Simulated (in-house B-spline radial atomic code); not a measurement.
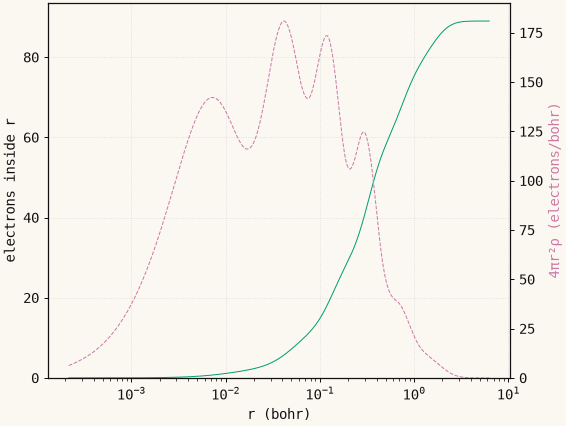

The uranium ion U³⁺ in the configuration [Rn] 5f3 (high spin). Theory: scalar-relativistic (spin-free one-electron X2C) exchange-only LDA (Slater), spin-polarised, spherical fractional occupations, Fermi nucleus, basis-set limit (computed with an in-house B-spline radial code). Radial functions and radii carry no picture-change correction.

The plot shows the number of electrons inside radius r (solid) and the radial density 4πr²ρ (dashed).

What does the plot show?

Answer. The count levels off at 89 electrons. Half of them lie within 0.331 bohr, 90 % within 1.30 bohr and 99 % within 2.52 bohr. The radial density has minima at 0.017, 0.075 and 0.21 bohr, where the count stands at 2.0, 10.9 and 30.1; these part the shells that the density resolves.

Cost: the calculation behind this took 0.18 s of wall time on one thread (processor not recorded).
